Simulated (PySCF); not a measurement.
# C$_{7}$H$_{14}$AlN (SMILES C=[C](CC1CC1)[AlH][NH]C): what the fields show

```xyz
23

C     0.5532    2.4841   -0.5637
C    -0.0540    1.5057    0.1120
C    -1.5312    1.6186    0.4127
C    -2.3167    0.3933   -0.0181
C    -1.8230   -0.4808   -1.1290
C    -1.8179   -0.9863    0.2795
Al    0.9757   -0.1066    0.6725
N     1.9645   -1.0647   -0.4677
C     3.1008   -1.9247   -0.1535
H     0.0468    3.3734   -0.9229
H     1.6109    2.4304   -0.7849
H    -1.9574    2.5011   -0.0776
H    -1.6633    1.7423    1.4939
H    -3.3916    0.5333    0.0488
H    -2.5327   -0.8986   -1.8276
H    -0.8657   -0.2236   -1.5669
H    -2.5208   -1.7525    0.5732
H    -0.8443   -1.0821    0.7670
H     1.0723   -0.5028    2.1670
H     1.7909   -1.0818   -1.4688
H     2.9138   -2.9649   -0.4389
H     3.2720   -1.8935    0.9223
H     4.0129   -1.5924   -0.6605
```

Geometry: GFN2-xTB.

All numbers below come from PBE0/pcSseg-1, SCF density, gas phase, non-relativistic in PySCF.

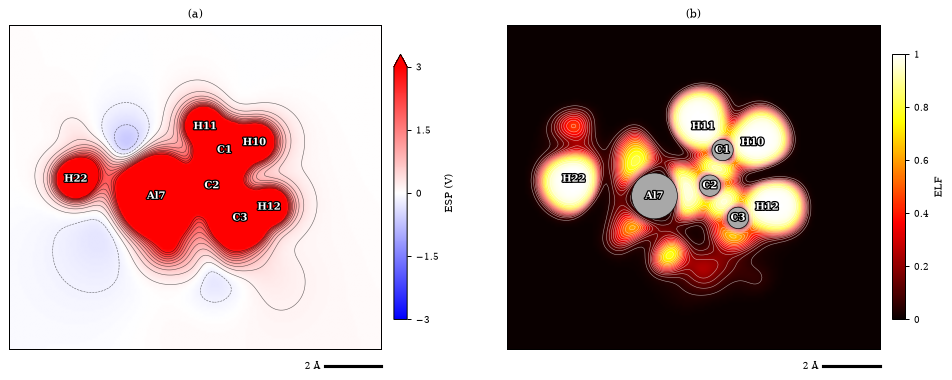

Figure 1. (a) molecular electrostatic potential; (b) ELF on the plane of atoms C1, C2 and Al7. Grey discs cover the atomic cores in the ELF map.

### Read the bonding off the picture.

- The plane passes through C, Al and H nuclei.
- C–C (1.34 Å): the ELF peaks at about 0.90 between the atoms (a multiple bond).
- C–Al (1.99 Å): the ELF peaks at about 0.95 between the atoms (a polar covalent bond).
- C–C (1.51 Å): the ELF peaks at about 0.95 between the atoms, as expected for a covalent bond.
- C–H (1.08 Å): the ELF climbs to about 1 towards the hydrogen, as it does in any bond to H (a covalent bond by its length).
- In this plane, outside the dense part of the molecule, the potential is most negative (−0.6 V) near N8, which lies off the plane.

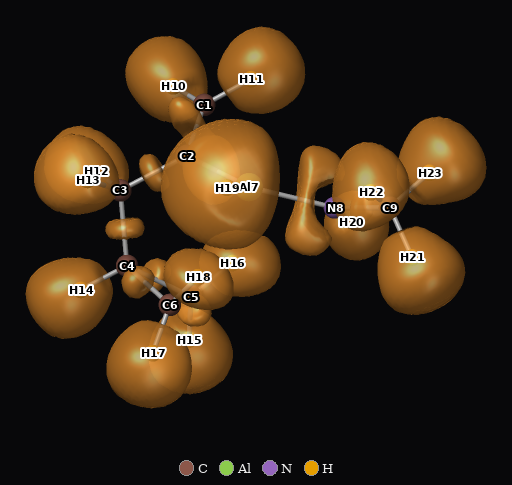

Figure 2. Isosurface of the ELF at 0.85 (orange), seen at a tilt. Only the valence region is drawn (cores and ρ < 0.01 e/Å³ removed).

### What do the ELF domains correspond to?

The surface consists of one region between bonded Al–C atoms (shared pairs), six regions between bonded C–C atoms (shared pairs), one region between bonded C–N atoms (shared pairs), 14 regions around hydrogen nuclei and one lobe of the valence shell of N pointing towards Al.


 C–N (1.46 Å): the ELF peaks at about 0.90 between the atoms; a covalent bond.

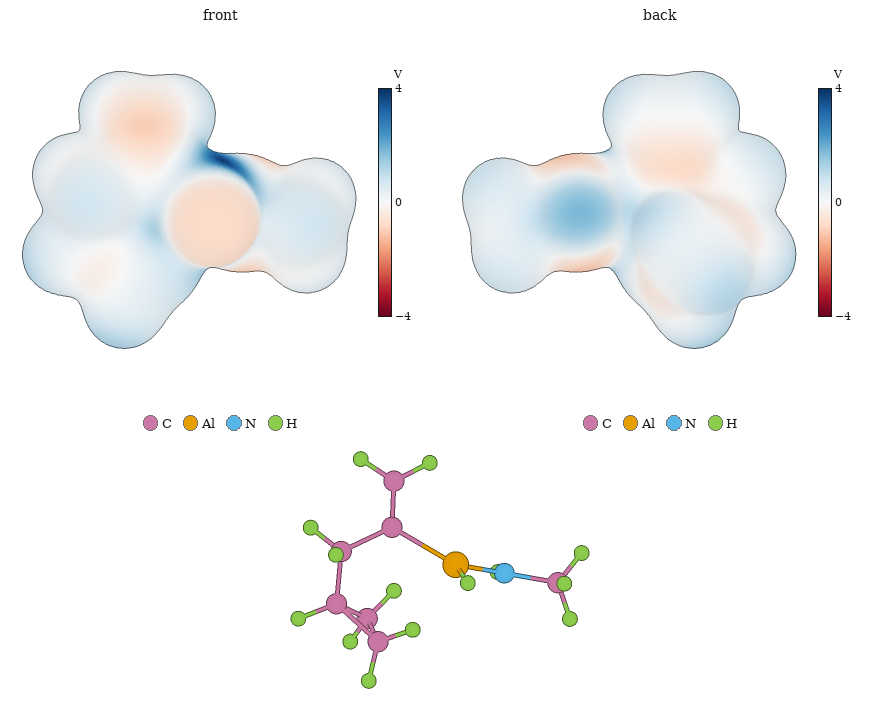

Figure 3. The electrostatic potential painted on the density surface at 0.004 e/bohr³, seen from the front and from behind; red is negative and blue positive. The bare structure is drawn below in the same view.

### Describe the electrostatic potential map.

The most negative region (about −1.0 V) lies over C1, C2 and N8, the most positive (about +3.3 V) over Al7.

### How polar is the molecule by this calculation?

Its dipole moment is 1.44 D.

Timing: the PBE0/pcSseg-1 NMR shielding run behind this (23 atoms in its input) took 1.9 min of wall time on one thread of Arm Neoverse N1, with a peak memory of 1.1 GiB. The host was shared with other jobs.
